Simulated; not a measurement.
# The band structure of 1T-MgF₂ monolayer

1T-MgF₂ monolayer, with a = 3.095 Å in the plane. These bands were computed with PBE (a plane-wave cutoff of 420 eV and 18 × 18 × 1 k-points). Zero is the top of the valence band.

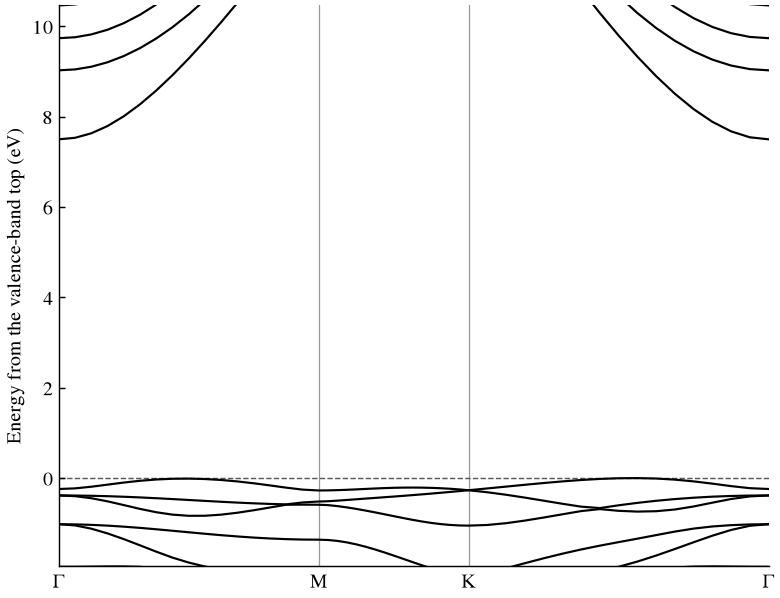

On the lines shown, the highest filled state is between Γ and K (about 44 % of the way from Γ), the lowest empty one at Γ. That makes an indirect gap of 7.50 eV. Vertical transitions start at 7.74 eV, at Γ. Another maximum, between Γ and M (about 50 % of the way from Γ), lies only 12 meV lower. Gaps from PBE tend to fall short of measured ones, often by a third or more.

| point | highest filled (eV) | lowest empty (eV) | difference (eV) |
| --- | --- | --- | --- |
| Γ | −0.24 | 7.50 | 7.74 |
| M | −0.27 | 12.59 | 12.86 |
| K | −0.27 | 13.64 | 13.90 |

Some of these levels lie outside the frame of the plot.

Cost of the run (SCF, bands and DOS, PBE-D3(BJ), MgF2, 3 atoms, k-mesh 18×18×1, cutoff 420 eV): 14 s of wall time on 2 threads of AMD EPYC 7B13 (Zen 3), shared host.
